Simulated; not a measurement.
# BiN: response at fixed volumes, part 2 of 2

This session takes BiN and sets out to find the volume at zero pressure and compute its response at set volumes.

DFT PBE, scalar-relativistic, plane waves, PAW. Earlier steps stand in the parts before. This is a trial structure built by rule; it need not be a known or stable form of this composition.

### 6 Phonons at Γ at 0.970 V0

input.yaml

```yaml
crystal:
  lattice:
    - [0.0, 2.7487, 2.7487]
    - [2.7487, 0.0, 2.7487]
    - [2.7487, 2.7487, 0.0]
  atoms:
    - { symbol: Bi, position: [0.0, 0.0, 0.0] }
    - { symbol: "N", position: [0.25, 0.25, 0.25] }
basis:
  ecutwfc: 420
kpoints:
  mp_grid: { grid: [14, 14, 14] }
hamiltonian:
  xc: pbe
scf:
  occupations: { method: fermi_dirac, width: 0.15 }
output:
  eigenvalues: true
phonons:
  method: dfpt
  eigenvectors: true
```

Command:

```bash
$ dft run input.yaml --threads 1 --pin off --max-ram 1228MiB --backend cpu --events-out ev --progress --plain --runs-dir out
```

The program printed:

```text
Warning: RAYON_NUM_THREADS=1 ignored (pool sized by the plan → 1); use --threads N
zone centre: on kpoints.mp_grid the ground state, and the responses unless they are solved on pairs of k-points, stand on 244 of the mesh's 2744 k-points, reduced under 8 symmetry operations, with k and −k counted as one. Each operation leaves every solved displacement unchanged or reverses it
Engine: dft, aarch64-unknown-linux-gnu
Pseudopotentials: kind: paw
Pseudopotential: Bi, paw, valence charge 15, recommended cutoff 420 eV (normal), Bi.paw
Pseudopotential: N, paw, valence charge 5, recommended cutoff 420 eV (normal), N.paw
Functional definition: PBE
  parameter kappa = 0.804
  parameter beta = 0.06672455060314922
  exchange = pbe_x(kappa = kappa, mu = beta*pi^2/3)
  correlation = pbe_c(beta = beta)
Crystal: 2 atoms, lattice volume = 41.535 Å³
Basis set: ecut = 420 eV, 869 PW (Γ), exchange–correlation on 54×54×54 points (8 copies of the dense FFT grid, shifted against one another)
Bands: 14, of which v1, the nominal top of the filled ones, is band 10 counted from 1 (9 counted from 0)
Symmetry: 24 space group operations
k-points: 244 of 2744 (irreducible under 8 space group operations, time reversal used)
Non-local potential: Bi, projectors of the file, l = 0: 2, l = 1: 2, l = 2: 2, l = 3: 2
Non-local potential: N, projectors of the file, l = 0: 2, l = 1: 2, l = 2: 1
PAW form: soft (Blöchl's): semilocal exchange-correlation on the pseudo side does not see the compensation charge
PAW one-centre angular grid: Bi, 590 points (default); XC on 64 Gauss nodes
PAW one-centre angular grid: N, 110 points (default); XC on 64 Gauss nodes
Initial density: superposition of atomic densities (neutral atoms: chi_scale 0, normalization atom), corrected by the library's trained network
Initial wavefunctions: pseudopotential atomic-orbital guess
Functional: x = pbe(κ = 0.804, μ = 0.2195149727645171), c = pbe(β = 0.06672455060314922)
SCF iter   1: F=—  HF=-12778.853042 eV  |F-HF|=—  |Δ(HF+E_count)|=         —  Δρ=5.12e-3  dr2=1.68e-2  ethr=1.77e-3  ⟨swp⟩=5.0  Hψ=16873  notcnv=0
preconditioner: auto → Kerker (q_TF=auto, 2.415 Å⁻¹)  [metal: Δε(μ)=0.038 eV  Ē_g=19.105 eV  σ=0.150 eV  W_gap=0.06  n_scr=14 (ndim 8)  ℏωp=25.8 eV  f_vac=0.019  D(μ)=0.71/eV (n_scr^D=0)]
SCF iter   2: F=—  HF=-12778.849783 eV  |F-HF|=—  |Δ(HF+E_count)|=   3.26e-3  Δρ=2.42e-3  dr2=1.67e-3  ethr=8.42e-5  ⟨swp⟩=2.0  Hψ=6065  notcnv=0
SCF iter   3: F=—  HF=-12778.849682 eV  |F-HF|=—  |Δ(HF+E_count)|=   1.01e-4  Δρ=9.11e-4  dr2=2.22e-4  ethr=8.33e-6  ⟨swp⟩=2.0  Hψ=3956  notcnv=0
SCF iter   4: F=—  HF=-12778.849906 eV  |F-HF|=—  |Δ(HF+E_count)|=   2.24e-4  Δρ=2.93e-4  dr2=5.12e-5  ethr=1.11e-6  ⟨swp⟩=2.3  Hψ=5185  notcnv=0
SCF iter   5: F=—  HF=-12778.849910 eV  |F-HF|=—  |Δ(HF+E_count)|=   4.03e-6  Δρ=6.72e-5  dr2=3.46e-6  ethr=2.56e-7  ⟨swp⟩=2.7  Hψ=5509  notcnv=0
SCF iter   6: F=—  HF=-12778.849918 eV  |F-HF|=—  |Δ(HF+E_count)|=   7.57e-6  Δρ=6.81e-5  dr2=2.85e-6  ethr=1.73e-8  ⟨swp⟩=2.0  Hψ=4699  notcnv=0
SCF iter   7: F=—  HF=-12778.849917 eV  |F-HF|=—  |Δ(HF+E_count)|=   1.21e-6  Δρ=3.18e-5  dr2=6.38e-7  ethr=1.42e-8  ⟨swp⟩=1.0  Hψ=3427  notcnv=0
SCF iter   8: F=—  HF=-12778.849914 eV  |F-HF|=—  |Δ(HF+E_count)|=   2.34e-6  Δρ=6.12e-6  dr2=2.36e-8  ethr=3.19e-9  ⟨swp⟩=2.2  Hψ=5694  notcnv=0
SCF iter   9: F=—  HF=-12778.849914 eV  |F-HF|=—  |Δ(HF+E_count)|=   4.71e-9  Δρ=1.23e-6  dr2=9.91e-10  ethr=1.18e-10  ⟨swp⟩=2.3  Hψ=5911  notcnv=0
SCF iter  10: F=-12778.849914 eV  HF=-12778.849914 eV  |F-HF|=9.09e-12  |Δ(HF+E_count)|=  3.09e-11  Δρ=1.35e-7  dr2=8.42e-12  ethr=1.00e-12  ⟨swp⟩=5.3  Hψ=17911  notcnv=0
SCF 1 converged in 10 iterations: F = -12778.849914 eV  dr2 = 8.42e-12
DFPT response loops at Γ: preconditioner auto → Kerker (q_TF=auto, 2.415 Å⁻¹) (partly filled bands, converged f_vac=0.015); β = 1.00, the filter's whole step (`scf.mixing.beta` (0.50) is not read by the response loops under this deck's `scf.mixing.preconditioner`; to damp them name `kerker` or `kerker_dos`, under which they read `scf.mixing.beta`, and type it under 1.00, their step now; both keys bind the ground state too); Broyden in place of MSR1
SCF converged after 10 iterations
Free energy (F): -12778.849914 eV
Harris-Foulkes:  -12778.849914 eV  (|F-HF|=9.09e-12)
Internal energy: -12778.796918 eV  (E = F + TS)
E sigma→0 (E₀):  -12778.823416 eV
Entropy (-TS):   -0.052996 eV (-26.498 meV/atom)
Fermi energy:    10.058002 eV
--- Per-component energies (eV) ---
  E_band       = -95.852670
  E_kinetic    = 427.959034
  E_local      = -1704.511744  (includes V_loc(G=0)·N_el)
  E_nonlocal   = 608.995056
  E_hartree    = 548.051077
  E_xc         = -211.191083
  E_vxc        = -220.133362  (∫ρ·V_xc dr)
  E_paw        = -10789.384224  (= ΣΔE_a)
  E_vpaw       = -304.263414  (= ΣTr[D̂ρ^β])
  E_aug_tail   = -0.000354  (compensation charges beyond the density's cutoff)
  E_ewald      = -1658.714680
  E_smearing   = -0.052996  (= −TS)
  E_closure    = 0.000000  (closes the sum)
  Σ components = -12778.849914   (vs F -12778.849914, Δ=0.00e0)
--- Band table (eV; the first three rows and the last of 244) ---
  k-point 0: bands = ["-13.0510", "-13.0510", "-13.0510", "-12.9958", "-12.9958", "-6.0141", "2.8932", "7.8823", "7.8823", "7.8823", "13.0410", "13.0410", "13.0410", "16.3544"]
  k-point 1: bands = ["-13.0524", "-13.0491", "-13.0491", "-12.9957", "-12.9957", "-5.9573", "2.7615", "7.8318", "7.8318", "7.8744", "12.7587", "13.1049", "13.1049", "16.8534"]
  k-point 2: bands = ["-13.0564", "-13.0442", "-13.0442", "-12.9950", "-12.9950", "-5.7902", "2.3877", "7.6967", "7.6967", "7.8141", "12.3405", "13.2679", "13.2679", "17.7457"]
  k-point 243: bands = ["-13.0934", "-13.0151", "-13.0136", "-12.9817", "-12.9718", "-3.5550", "-0.7905", "5.1865", "5.3806", "10.3033", "11.5115", "12.8431", "15.4154", "16.8400"]
--- Phonons (Γ-DFPT): 2 representative perturbations + reference, on 244 of 2744 k-points (Σ response iterations 6) ---
  k mesh reduced under 8 symmetry operations, with k and −k counted as one. Each operation leaves every solved displacement unchanged or reverses it
  ASR residual: 3.075e-4 → 0.000e0 eV/Å²; symmetrization residual: 1.442e-7 eV/Å²
  ASR residual per site (eV/Å²): 4.70e-5 3.08e-4
  Γ frequencies (cm⁻¹): 0.00 0.00 0.00 318.41 318.41 318.41
  non-analytic LO–TO correction: not included (Born effective charges unavailable; polar crystals: no LO–TO splitting at Γ)
```

Run time: 87 s. Hardware: 1 thread of Arm Neoverse N1, shared host; peak memory 0.72 GiB.

Optical levels at the zone centre, without the three acoustic modes (i: imaginary):

| cm⁻¹ | modes |
| --- | --- |
| 318 | 3 |

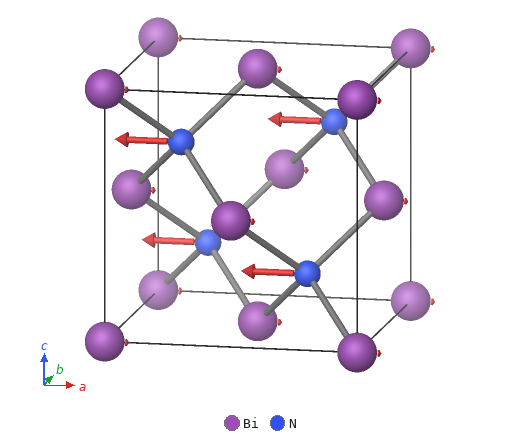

Displacements in the lowest optical mode (318 cm⁻¹), as red arrows in proportion to each atom's move. It is one member of a degenerate level, so its direction within the level is arbitrary.

### 7 Single point at 1.020 V0

input.yaml

```yaml
crystal:
  lattice:
    - [0.0, 2.7951, 2.7951]
    - [2.7951, 0.0, 2.7951]
    - [2.7951, 2.7951, 0.0]
  atoms:
    - { symbol: Bi, position: [0.0, 0.0, 0.0] }
    - { symbol: "N", position: [0.25, 0.25, 0.25] }
basis:
  ecutwfc: 420
kpoints:
  mp_grid: { grid: [14, 14, 14] }
hamiltonian:
  xc: pbe
scf:
  occupations: { method: fermi_dirac, width: 0.15 }
output:
  forces: true
  stress: true
  eigenvalues: true
```

Command:

```bash
$ dft run input.yaml --threads 1 --pin off --max-ram 1228MiB --backend cpu --events-out ev --progress --plain --runs-dir out
```

The program printed:

```text
Warning: RAYON_NUM_THREADS=1 ignored (pool sized by the plan → 1); use --threads N
Engine: dft, aarch64-unknown-linux-gnu
Pseudopotentials: kind: paw
Pseudopotential: Bi, paw, valence charge 15, recommended cutoff 420 eV (normal), Bi.paw
Pseudopotential: N, paw, valence charge 5, recommended cutoff 420 eV (normal), N.paw
Functional definition: PBE
  parameter kappa = 0.804
  parameter beta = 0.06672455060314922
  exchange = pbe_x(kappa = kappa, mu = beta*pi^2/3)
  correlation = pbe_c(beta = beta)
Crystal: 2 atoms, lattice volume = 43.674 Å³
Basis set: ecut = 420 eV, 869 PW (Γ), exchange–correlation on 54×54×54 points (8 copies of the dense FFT grid, shifted against one another)
Bands: 14, of which v1, the nominal top of the filled ones, is band 10 counted from 1 (9 counted from 0)
Symmetry: 24 space group operations
Space group: F-43m (ITA 216), of the structure as read, at distance tolerance 3.5e-5 Å
k-points: 104 of 2744 (time reversal used)
Non-local potential: Bi, projectors of the file, l = 0: 2, l = 1: 2, l = 2: 2, l = 3: 2
Non-local potential: N, projectors of the file, l = 0: 2, l = 1: 2, l = 2: 1
PAW form: soft (Blöchl's): semilocal exchange-correlation on the pseudo side does not see the compensation charge
PAW one-centre angular grid: Bi, 590 points (default); XC on 64 Gauss nodes
PAW one-centre angular grid: N, 110 points (default); XC on 64 Gauss nodes
Initial density: superposition of atomic densities (neutral atoms: chi_scale 0, normalization atom), corrected by the library's trained network
Initial wavefunctions: pseudopotential atomic-orbital guess
Functional: x = pbe(κ = 0.804, μ = 0.2195149727645171), c = pbe(β = 0.06672455060314922)
SCF iter   1: F=—  HF=-12778.858326 eV  |F-HF|=—  |Δ(HF+E_count)|=         —  Δρ=4.81e-3  dr2=1.51e-2  ethr=1.77e-3  ⟨swp⟩=5.0  Hψ=7412  notcnv=0
preconditioner: auto → Kerker (q_TF=auto, 2.395 Å⁻¹)  [metal: Δε(μ)=0.042 eV  Ē_g=18.902 eV  σ=0.150 eV  W_gap=0.07  n_scr=14 (ndim 8)  ℏωp=25.1 eV  f_vac=0.023  D(μ)=0.71/eV (n_scr^D=0)]
SCF iter   2: F=—  HF=-12778.855509 eV  |F-HF|=—  |Δ(HF+E_count)|=   2.82e-3  Δρ=2.45e-3  dr2=2.15e-3  ethr=7.56e-5  ⟨swp⟩=2.1  Hψ=2666  notcnv=0
SCF iter   3: F=—  HF=-12778.855271 eV  |F-HF|=—  |Δ(HF+E_count)|=   2.38e-4  Δρ=8.15e-4  dr2=1.59e-4  ethr=1.08e-5  ⟨swp⟩=1.8  Hψ=1648  notcnv=0
SCF iter   4: F=—  HF=-12778.855444 eV  |F-HF|=—  |Δ(HF+E_count)|=   1.73e-4  Δρ=3.29e-4  dr2=6.06e-5  ethr=7.95e-7  ⟨swp⟩=3.0  Hψ=2648  notcnv=0
SCF iter   5: F=—  HF=-12778.855434 eV  |F-HF|=—  |Δ(HF+E_count)|=   1.04e-5  Δρ=1.11e-4  dr2=7.36e-6  ethr=3.03e-7  ⟨swp⟩=1.3  Hψ=1592  notcnv=0
SCF iter   6: F=—  HF=-12778.855436 eV  |F-HF|=—  |Δ(HF+E_count)|=   1.89e-6  Δρ=4.62e-5  dr2=1.41e-6  ethr=3.68e-8  ⟨swp⟩=2.8  Hψ=2581  notcnv=0
SCF iter   7: F=—  HF=-12778.855436 eV  |F-HF|=—  |Δ(HF+E_count)|=   1.36e-8  Δρ=2.23e-5  dr2=3.42e-7  ethr=7.04e-9  ⟨swp⟩=1.0  Hψ=1461  notcnv=0
SCF iter   8: F=-12778.855436 eV  HF=-12778.855436 eV  |F-HF|=1.25e-8  |Δ(HF+E_count)|=   2.96e-8  Δρ=4.76e-6  dr2=1.47e-8  ethr=5.00e-10  ⟨swp⟩=6.0  Hψ=6066  notcnv=0
SCF 1 converged in 8 iterations: F = -12778.855436 eV  dr2 = 1.47e-8
SCF converged after 8 iterations
Free energy (F): -12778.855436 eV
Harris-Foulkes:  -12778.855436 eV  (|F-HF|=1.25e-8)
Internal energy: -12778.802355 eV  (E = F + TS)
E sigma→0 (E₀):  -12778.828896 eV
Entropy (-TS):   -0.053080 eV (-26.540 meV/atom)
Fermi energy:    9.289646 eV
--- Per-component energies (eV) ---
  E_band       = -108.996981
  E_kinetic    = 426.104328
  E_local      = -1744.856670  (includes V_loc(G=0)·N_el)
  E_nonlocal   = 608.671000
  E_hartree    = 562.217727
  E_xc         = -210.543414
  E_vxc        = -219.245700  (∫ρ·V_xc dr)
  E_paw        = -10789.215746  (= ΣΔE_a)
  E_vpaw       = -304.105885  (= ΣTr[D̂ρ^β])
  E_aug_tail   = -0.000359  (compensation charges beyond the density's cutoff)
  E_ewald      = -1631.179221
  E_smearing   = -0.053080  (= −TS)
  E_closure    = 0.000000  (closes the sum)
  Σ components = -12778.855436   (vs F -12778.855436, Δ=0.00e0)
--- Forces (eV/Å), atoms counted from 1 ---
  atom   1  Bi    -0.00000000     0.00000000     0.00000000
  atom   2  N      0.00000000    -0.00000000     0.00000000
  max |Σ_I F_I| component: 4.81e-16 eV/Å
--- Stress (GPa, compression-positive) ---
       -1.641954      -0.000000       0.000000
        0.000000      -1.641954       0.000000
        0.000000       0.000000      -1.641954
  P = ⅓ Tr σ = -1.6420 GPa (-16.420 kbar)
--- Band table (eV; the first three rows and the last of 104) ---
  k-point 0: bands = ["-13.7739", "-13.7739", "-13.7739", "-13.7322", "-13.7322", "-6.3477", "1.9531", "7.2792", "7.2792", "7.2792", "12.1490", "12.1490", "12.1490", "15.3775"]
  k-point 1: bands = ["-13.7749", "-13.7723", "-13.7723", "-13.7321", "-13.7321", "-6.2948", "1.8362", "7.2307", "7.2307", "7.2624", "11.8889", "12.2099", "12.2099", "15.8499"]
  k-point 2: bands = ["-13.7778", "-13.7684", "-13.7684", "-13.7315", "-13.7315", "-6.1391", "1.5036", "7.1014", "7.1014", "7.1816", "11.5045", "12.3661", "12.3661", "16.7299"]
  k-point 103: bands = ["-13.8060", "-13.7472", "-13.7435", "-13.7203", "-13.7094", "-4.0770", "-1.4194", "4.7284", "4.9098", "9.4968", "10.7396", "11.9661", "14.4811", "15.9643"]
```

Run time: 11 s. Hardware: 1 thread of Arm Neoverse N1, shared host; peak memory 0.37 GiB.

### 8 Phonons at Γ at 1.020 V0

Edit input.yaml of step 7 so:

```diff
@@ -17,4 +17,5 @@
 output:
-  forces: true
-  stress: true
   eigenvalues: true
+phonons:
+  method: dfpt
+  eigenvectors: true
```

Command:

```bash
$ dft run input.yaml --threads 1 --pin off --max-ram 1228MiB --backend cpu --events-out ev --progress --plain --runs-dir out
```

The program printed:

```text
Warning: RAYON_NUM_THREADS=1 ignored (pool sized by the plan → 1); use --threads N
zone centre: on kpoints.mp_grid the ground state, and the responses unless they are solved on pairs of k-points, stand on 244 of the mesh's 2744 k-points, reduced under 8 symmetry operations, with k and −k counted as one. Each operation leaves every solved displacement unchanged or reverses it
Engine: dft, aarch64-unknown-linux-gnu
Pseudopotentials: kind: paw
Pseudopotential: Bi, paw, valence charge 15, recommended cutoff 420 eV (normal), Bi.paw
Pseudopotential: N, paw, valence charge 5, recommended cutoff 420 eV (normal), N.paw
Functional definition: PBE
  parameter kappa = 0.804
  parameter beta = 0.06672455060314922
  exchange = pbe_x(kappa = kappa, mu = beta*pi^2/3)
  correlation = pbe_c(beta = beta)
Crystal: 2 atoms, lattice volume = 43.674 Å³
Basis set: ecut = 420 eV, 869 PW (Γ), exchange–correlation on 54×54×54 points (8 copies of the dense FFT grid, shifted against one another)
Bands: 14, of which v1, the nominal top of the filled ones, is band 10 counted from 1 (9 counted from 0)
Symmetry: 24 space group operations
k-points: 244 of 2744 (irreducible under 8 space group operations, time reversal used)
Non-local potential: Bi, projectors of the file, l = 0: 2, l = 1: 2, l = 2: 2, l = 3: 2
Non-local potential: N, projectors of the file, l = 0: 2, l = 1: 2, l = 2: 1
PAW form: soft (Blöchl's): semilocal exchange-correlation on the pseudo side does not see the compensation charge
PAW one-centre angular grid: Bi, 590 points (default); XC on 64 Gauss nodes
PAW one-centre angular grid: N, 110 points (default); XC on 64 Gauss nodes
Initial density: superposition of atomic densities (neutral atoms: chi_scale 0, normalization atom), corrected by the library's trained network
Initial wavefunctions: pseudopotential atomic-orbital guess
Functional: x = pbe(κ = 0.804, μ = 0.2195149727645171), c = pbe(β = 0.06672455060314922)
SCF iter   1: F=—  HF=-12778.858433 eV  |F-HF|=—  |Δ(HF+E_count)|=         —  Δρ=4.85e-3  dr2=1.54e-2  ethr=1.77e-3  ⟨swp⟩=5.1  Hψ=17437  notcnv=0
preconditioner: auto → Kerker (q_TF=auto, 2.395 Å⁻¹)  [metal: Δε(μ)=0.042 eV  Ē_g=18.902 eV  σ=0.150 eV  W_gap=0.07  n_scr=14 (ndim 8)  ℏωp=25.1 eV  f_vac=0.023  D(μ)=0.71/eV (n_scr^D=0)]
SCF iter   2: F=—  HF=-12778.855538 eV  |F-HF|=—  |Δ(HF+E_count)|=   2.90e-3  Δρ=2.49e-3  dr2=2.25e-3  ethr=7.68e-5  ⟨swp⟩=2.1  Hψ=6268  notcnv=0
SCF iter   3: F=—  HF=-12778.855279 eV  |F-HF|=—  |Δ(HF+E_count)|=   2.59e-4  Δρ=8.22e-4  dr2=1.60e-4  ethr=1.13e-5  ⟨swp⟩=1.8  Hψ=3860  notcnv=0
SCF iter   4: F=—  HF=-12778.855452 eV  |F-HF|=—  |Δ(HF+E_count)|=   1.74e-4  Δρ=3.49e-4  dr2=6.86e-5  ethr=8.01e-7  ⟨swp⟩=3.0  Hψ=6252  notcnv=0
SCF iter   5: F=—  HF=-12778.855443 eV  |F-HF|=—  |Δ(HF+E_count)|=   9.82e-6  Δρ=1.23e-4  dr2=8.96e-6  ethr=3.43e-7  ⟨swp⟩=1.1  Hψ=3468  notcnv=0
SCF iter   6: F=—  HF=-12778.855436 eV  |F-HF|=—  |Δ(HF+E_count)|=   6.92e-6  Δρ=4.88e-5  dr2=1.56e-6  ethr=4.48e-8  ⟨swp⟩=3.0  Hψ=6259  notcnv=0
SCF iter   7: F=—  HF=-12778.855436 eV  |F-HF|=—  |Δ(HF+E_count)|=  5.82e-10  Δρ=2.21e-5  dr2=3.39e-7  ethr=7.81e-9  ⟨swp⟩=1.0  Hψ=3423  notcnv=0
SCF iter   8: F=—  HF=-12778.855436 eV  |F-HF|=—  |Δ(HF+E_count)|=   2.66e-8  Δρ=5.19e-6  dr2=1.78e-8  ethr=1.70e-9  ⟨swp⟩=2.2  Hψ=4936  notcnv=0
SCF iter   9: F=—  HF=-12778.855436 eV  |F-HF|=—  |Δ(HF+E_count)|=   2.98e-9  Δρ=9.05e-7  dr2=4.70e-10  ethr=8.89e-11  ⟨swp⟩=2.4  Hψ=4965  notcnv=0
SCF iter  10: F=-12778.855436 eV  HF=-12778.855436 eV  |F-HF|=0.00e0  |Δ(HF+E_count)|=  1.33e-10  Δρ=3.36e-8  dr2=3.02e-13  ethr=1.00e-12  ⟨swp⟩=5.0  Hψ=18674  notcnv=0
SCF 1 converged in 10 iterations: F = -12778.855436 eV  dr2 = 3.02e-13
DFPT response loops at Γ: preconditioner auto → Kerker (q_TF=auto, 2.395 Å⁻¹) (partly filled bands, converged f_vac=0.018); β = 1.00, the filter's whole step (`scf.mixing.beta` (0.50) is not read by the response loops under this deck's `scf.mixing.preconditioner`; to damp them name `kerker` or `kerker_dos`, under which they read `scf.mixing.beta`, and type it under 1.00, their step now; both keys bind the ground state too); Broyden in place of MSR1
SCF converged after 10 iterations
Free energy (F): -12778.855436 eV
Harris-Foulkes:  -12778.855436 eV  (|F-HF|=0.00e0)
Internal energy: -12778.802355 eV  (E = F + TS)
E sigma→0 (E₀):  -12778.828895 eV
Entropy (-TS):   -0.053081 eV (-26.541 meV/atom)
Fermi energy:    9.289670 eV
--- Per-component energies (eV) ---
  E_band       = -108.997826
  E_kinetic    = 426.103377
  E_local      = -1744.856539  (includes V_loc(G=0)·N_el)
  E_nonlocal   = 608.671783
  E_hartree    = 562.217729
  E_xc         = -210.543212
  E_vxc        = -219.245441  (∫ρ·V_xc dr)
  E_paw        = -10789.215912  (= ΣΔE_a)
  E_vpaw       = -304.106098  (= ΣTr[D̂ρ^β])
  E_aug_tail   = -0.000359  (compensation charges beyond the density's cutoff)
  E_ewald      = -1631.179221
  E_smearing   = -0.053081  (= −TS)
  E_closure    = 0.000000  (closes the sum)
  Σ components = -12778.855436   (vs F -12778.855436, Δ=0.00e0)
--- Band table (eV; the first three rows and the last of 244) ---
  k-point 0: bands = ["-13.7740", "-13.7740", "-13.7740", "-13.7323", "-13.7323", "-6.3477", "1.9531", "7.2793", "7.2793", "7.2793", "12.1490", "12.1490", "12.1490", "15.3775"]
  k-point 1: bands = ["-13.7750", "-13.7724", "-13.7724", "-13.7322", "-13.7322", "-6.2948", "1.8362", "7.2307", "7.2307", "7.2624", "11.8889", "12.2099", "12.2099", "15.8498"]
  k-point 2: bands = ["-13.7780", "-13.7685", "-13.7685", "-13.7316", "-13.7316", "-6.1390", "1.5036", "7.1015", "7.1015", "7.1817", "11.5045", "12.3661", "12.3661", "16.7299"]
  k-point 243: bands = ["-13.8061", "-13.7473", "-13.7436", "-13.7204", "-13.7095", "-4.0770", "-1.4194", "4.7284", "4.9098", "9.4968", "10.7396", "11.9661", "14.4811", "15.9642"]
--- Phonons (Γ-DFPT): 2 representative perturbations + reference, on 244 of 2744 k-points (Σ response iterations 6) ---
  k mesh reduced under 8 symmetry operations, with k and −k counted as one. Each operation leaves every solved displacement unchanged or reverses it
  ASR residual: 2.907e-4 → 0.000e0 eV/Å²; symmetrization residual: 2.449e-7 eV/Å²
  ASR residual per site (eV/Å²): 1.80e-5 2.91e-4
  Γ frequencies (cm⁻¹): 0.00 0.00 0.00 289.73 289.73 289.73
  non-analytic LO–TO correction: not included (Born effective charges unavailable; polar crystals: no LO–TO splitting at Γ)
```

Run time: 93 s. Hardware: 1 thread of Arm Neoverse N1, shared host; peak memory 0.74 GiB.

Optical levels at the zone centre, without the three acoustic modes (i: imaginary):

| cm⁻¹ | modes |
| --- | --- |
| 290 | 3 |

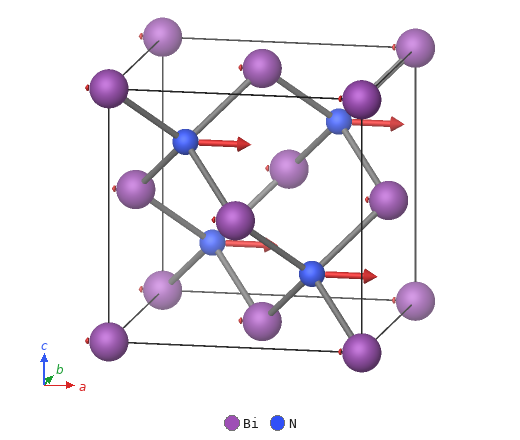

Displacements in the lowest optical mode (290 cm⁻¹), as red arrows in proportion to each atom's move. It is one member of a degenerate level, so its direction within the level is arbitrary.

### 9 Volume by volume

Pressures: 2.7, -1.6 GPa. Modes by rank, without the LO field; the k mesh follows the cell.

|  | 0.970 V0 | 1.020 V0 |
| --- | --- | --- |
| volume (Å³/atom) | 20.77 | 21.84 |
| gap on the mesh (eV) | 0.00 | 0.00 |
| mode 1 (cm⁻¹) | 318 | 290 |

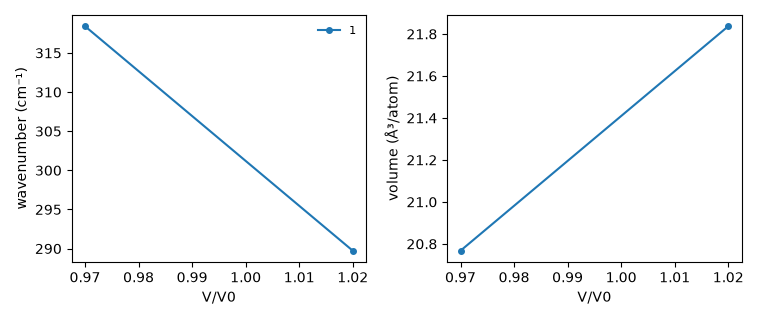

Optical modes at Γ by rank (imaginary ones below zero) and volume.

### 10 Summary of results

What follows sums up all 2 parts.

| quantity | value |
| --- | --- |
| reference volume V0, last point of the coarse search | 21.41 Å³/atom at 0.0 GPa |
| pressure, gap at 0.970 V0 | 2.7 GPa, none (metal) |
| optical modes at Γ at 0.970 V0 | 318 cm⁻¹ |
| pressure, gap at 1.020 V0 | -1.6 GPa, none (metal) |
| optical modes at Γ at 1.020 V0 | 290 cm⁻¹ |

All optical modes at Γ at 0.970 V0 are real, so no distortion that keeps the cell lowers the energy to second order; that says nothing of other wave vectors. All optical modes at Γ at 1.020 V0 are real. From the smallest to the largest volume the highest mode goes from 318 to 290 cm⁻¹ and the lowest from 318 to 290 cm⁻¹. Spin-orbit coupling is left out for Bi. In a metal such response values depend on mesh and smearing, which were not converged here.
